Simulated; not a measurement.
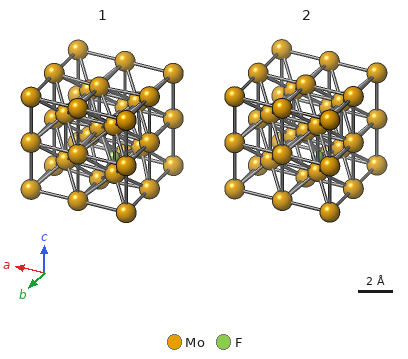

Two geometries of a defect cell of composition Mo16F, drawn at one scale. One is the start of a relaxation, the other its converged end. Style: ball-and-stick. Shown: the cell of the calculation, reduced to other axes (origin shifted), from a free direction. Lengths and directions refer to the drawn axes.

These are results of DFT PBE-D3(BJ), scalar-relativistic, plane waves, PAW, not measurements. (plane-wave cutoff 420 eV; k-point mesh 3 × 3 × 3; occupations fermi dirac; smearing width 0.1 eV; no spin polarisation; atoms relaxed in a fixed cell; force threshold 0.03 eV/Å; at most 60 steps)

Question: Which of the two is the end point?

Answer: Structure 1 is the relaxed one. It is an interstitial F in bcc Mo. The run was meant to prepare an end point of a later path (interstitial hop) calculation, from a guessed geometry; whether the relaxed structure still is that end point isn't judged here. The largest moves, 0.25 Å, are those of Mo atoms. Largest moves by element: Mo 0.25 Å, F 0.05 Å. The lattice vectors keep their values. Near-neighbour distances that change, for instance: Mo–Mo 2.728 → 3.133 Å, Mo–Mo 3.150 → 2.770 Å, F–Mo 1.713 → 2.003 Å, F–Mo 1.769 → 2.003 Å. Among the angles between lasting bonds that change: Mo–F–Mo 128.6° → 123.6°, Mo–F–Mo 100.4° → 102.9°. Over 4 accepted moves (6 points after the start) the energy falls by 4.425 eV per cell of the calculation. Largest force component: 12 eV/Å at the start, 0.029 eV/Å at the end. The line search rejected the trial step at point 3 of the run, counted from 0. 1 step only repeated the SCF at the same geometry. Cost: 70 s on 4 threads of AMD EPYC 7R13 Processor (Zen 3) (shared host), peak memory 1.3 GiB.

Limits of the set-up: the cell has an odd number of electrons but was run without spin polarisation; the periodic images lie only 6.3 Å apart, so the values are limited by the cell's size.
